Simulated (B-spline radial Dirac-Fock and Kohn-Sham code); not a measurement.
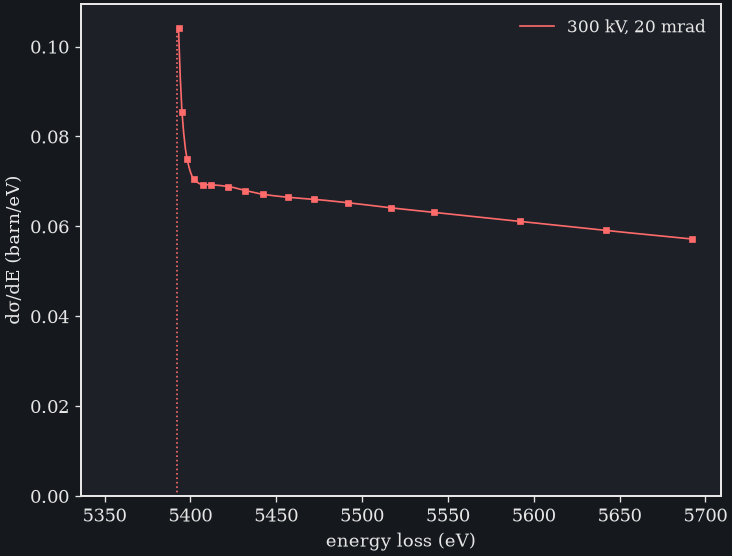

Fig. 1. Energy-differential cross section of an inner-shell edge in electron energy loss, for the beam voltage and collection angle in the key. The figure is for neutral Fm, M3 (3p3/2) edge at 5392.1 eV (a computed orbital energy). Method: the first Born approximation on oscillator strengths in a Dirac–Hartree–Slater potential with a Latter tail, continuum alone (no white lines or fine structure) (computed with a B-spline radial code).

The spectrum shows a saw-tooth edge that is largest at threshold: 0.10 b/eV just above threshold, 0.10 b/eV at most and 0.057 b/eV 300 eV higher, for 300 kV, 20 mrad. Integrated over the first 100 eV that is 6.87 b.
